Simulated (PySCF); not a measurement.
## Run report: CHF4 (charge −1), frequency calculation

CHF4, charge −1, SMILES FC(F)F.[F-], computed with PBE0-D3(BJ)/def2-SVPD harmonic vibrations by differences of gradients, gas phase (PySCF 2.14.0).

The geometry comes from this level: PBE0-D3(BJ)/def2-TZVPD.

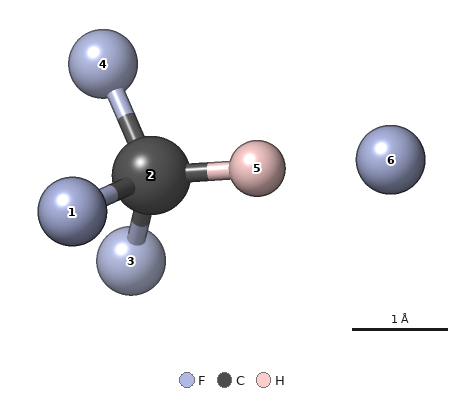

**Figure 1.** The input geometry (ball-and-stick view, seen at a tilt; atoms are numbered from 1 in the order of the input).

## Input file
```
{"job": {"kind": "irdft", "xc": "PBE0", "basis": "def2-SVPD", "disp": "d3bj", "grid": 2}, "charge": -1, "multiplicity": 1, "parts": [{"atoms": "0-4", "charge": 0, "multiplicity": 1}, {"atoms": "5-5", "charge": -1, "multiplicity": 1}]}
F     -0.415536     0.964528    -0.425702
C      0.377603     0.169305     0.340479
F      1.636492     0.350457    -0.141760
F      0.379597     0.746026     1.572647
H      0.042588    -0.944276     0.350950
F     -0.382465    -2.347893     0.361581
```

The first line tells a small driver script what to run in PySCF; the rest is the geometry in Å.

Hardware: 1 CPU thread, shared host.

Launched with:
```bash
OMP_NUM_THREADS=1 python <driver script> task.json out
```

## Log
```
coarse grid: 6056 points
cycle   1  E = -437.1497604960  dE =  3.371e-01  |g| = 1.051e+00  |ddm| = 2.506e+00
cycle   2  E = -436.4013076670  dE =  7.485e-01  |g| = 2.318e+00  |ddm| = 3.115e+00
cycle   3  E = -437.3403570979  dE = -9.390e-01  |g| = 3.065e-01  |ddm| = 2.425e+00
cycle   4  E = -437.3545934576  dE = -1.424e-02  |g| = 1.023e-01  |ddm| = 3.387e-01
cycle   5  E = -437.3562046146  dE = -1.611e-03  |g| = 1.097e-02  |ddm| = 8.602e-02
cycle   6  E = -437.3562232059  dE = -1.859e-05  |g| = 3.154e-03  |ddm| = 1.044e-02
cycle   7  E = -437.3562251239  dE = -1.918e-06  |g| = 5.491e-04  |ddm| = 4.551e-03
final grid: 63000 points
cycle   8  E = -437.4092095950  dE = -2.309e-05  |g| = 5.098e-03  |ddm| = 4.743e-02
cycle   9  E = -437.4092059653  dE =  3.630e-06  |g| = 7.115e-03  |ddm| = 1.149e-02
cycle  10  E = -437.4092141600  dE = -8.195e-06  |g| = 2.547e-04  |ddm| = 5.605e-03
cycle  11  E = -437.4092141662  dE = -6.174e-09  |g| = 1.981e-04  |ddm| = 5.878e-04
cycle  12  E = -437.4092141722  dE = -5.970e-09  |g| = 6.646e-05  |ddm| = 1.926e-04
cycle  13  E = -437.4092141729  dE = -7.424e-10  |g| = 1.352e-05  |ddm| = 6.026e-05
```

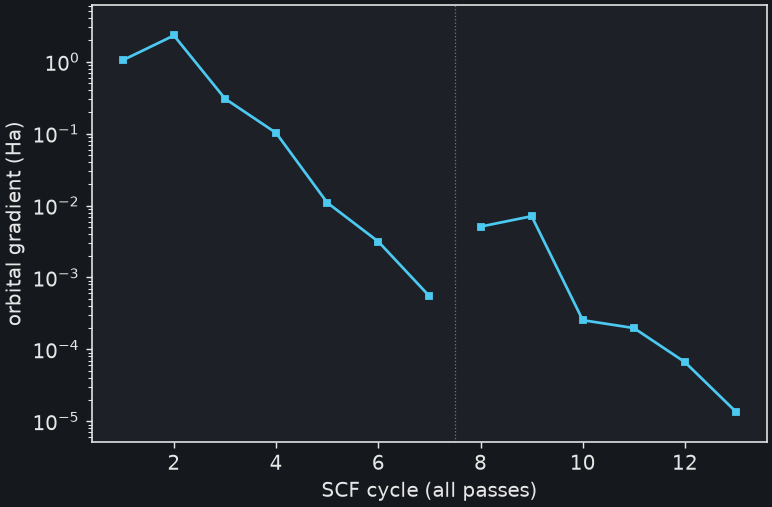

**Figure 2.** Convergence of the self-consistent field: orbital gradient against the SCF cycle. The dotted line marks the change from a coarse to the final integration grid. The first 7 cycles use a coarse grid, the final grid takes over at cycle 8, and the field converges after 13 cycles in all.

```
converged SCF energy = -437.4092141729

mode    cm-1     km/mol
  1     123.6      8.87
  2     130.1      8.84
  3     291.7    119.41
  4     504.1      0.61
  5     507.2      0.52
  6     684.2     91.94
  7    1005.8    492.80
  8    1057.1    331.13
  9    1058.1    330.93
 10    1500.0     13.96
 11    1500.7     14.05
 12    2319.9   1131.59
```

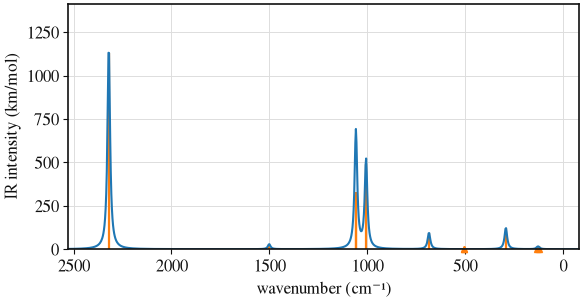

**Figure 3.** Harmonic infrared spectrum, unscaled: sticks (degenerate modes added up, dark ones marked on the axis) with a Lorentzian envelope of 16 cm⁻¹ full width, scaled to the tallest stick. 12 modes from 124 to 2320 cm⁻¹, none imaginary. The strongest line is at 2320 cm⁻¹ (1132 km/mol). All modes, in cm⁻¹ (km/mol): 124 (8.9), 130 (8.8), 292 (119), 504 (0.6), 507 (0.5), 684 (92), 1006 (493), 1057 (331), 1058 (331), 1500 (14.0), 1501 (14.1), 2320 (1132).

## Summary

```tsv
quantity	value
outcome	converged
total energy	−437.409214 hartree
wall time	5.6 min
peak memory	0.71 GiB
```

Hardware used: one thread of Arm Neoverse N1. The machine was shared with other jobs.
